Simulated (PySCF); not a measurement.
## Electronic structure of C₅H₁₂SSi₃ in real space

The calculation's input:

```
{"job": {"kind": "nmr", "xc": "PBE0", "basis": "pcSseg-1"}, "charge": 0, "multiplicity": 1}
C     -1.747889     2.787103    -0.620155
C     -2.247331     1.704104    -0.777203
Si    -2.947050     0.001854    -0.989116
Si    -1.331933    -1.534740    -0.362975
C      0.444041    -1.013804    -0.873595
C      0.657618    -0.426619     0.522832
S      2.331407    -0.713045     1.227433
Si     3.459088     0.720121     0.126359
C     -0.454479    -1.136834     1.296440
H     -1.325967     3.742578    -0.487601
H     -3.335036    -0.102569    -2.402623
H     -4.166805    -0.043621    -0.171916
H     -1.609169    -2.966543    -0.558152
H      1.105978    -1.861534    -1.042774
H      0.599056    -0.301007    -1.681788
H      0.498651     0.652894     0.522583
H      4.786521     0.635756     0.705569
H      2.830707     2.023267     0.324074
H      3.446752     0.380005    -1.293335
H     -0.066231    -2.018734     1.802069
H     -0.936848    -0.511691     2.044348
```

Launched as:

```sh
OMP_NUM_THREADS=1 python probes_run.py task.json out
```

Geometry: GFN2-xTB.

Computed with PBE0/pcSseg-1, SCF density, gas phase, non-relativistic in PySCF.

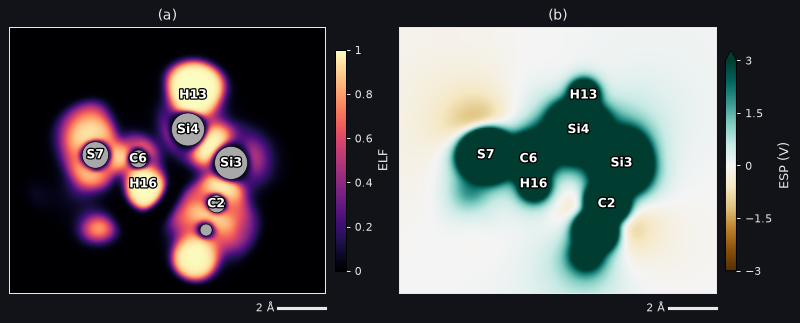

Figure 1. (a) ELF; (b) electrostatic potential on the plane of atoms S7, C6 and H16. Grey discs cover the atomic cores in the ELF map.

Q: Read the bonding off the picture.

A: The section cuts through C, Si, S and H sites. C–S (1.84 Å): the ELF peaks at about 0.90 between the atoms: a shared electron pair. C–Si (1.85 Å): the ELF peaks at about 0.95 between the atoms: localised, covalent bonding. Si–Si (2.32 Å): the ELF peaks at about 1 between the atoms (localised, covalent bonding). The ELF also peaks beside S7, away from the bonds: lone-pair regions. In this plane, outside the dense part of the molecule, the potential is most negative (−1.1 V) near S7.

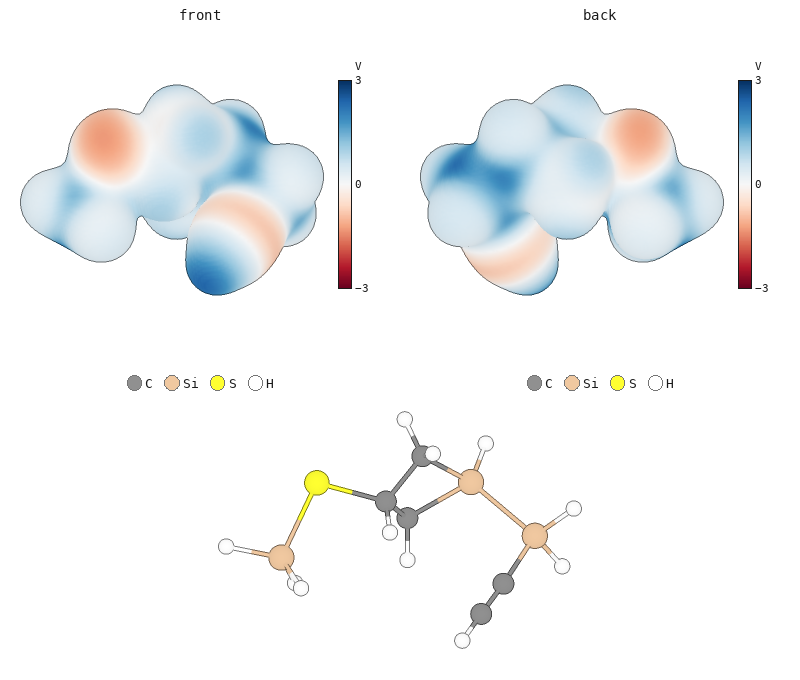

Figure 2. The electrostatic potential painted on the density surface at 0.004 e/bohr³, seen from the front and from behind; the colour scale runs from red (negative) to blue (positive). The bare structure is drawn below in the same view.

Q: Describe the electrostatic potential map.

A: The most negative region (about −1.2 V) lies over S7, the most positive (about +2.3 V) over Si3, Si8 and H10.

Q: How polar is the molecule by this calculation?

A: Its dipole moment is 1.44 D.

Time and hardware: the PBE0/pcSseg-1 NMR shielding run behind this (21 atoms in its input) needed 2 min of wall time on one thread of Arm Neoverse N1, with a peak memory of 1.1 GiB. The host was shared, so the time is rough.
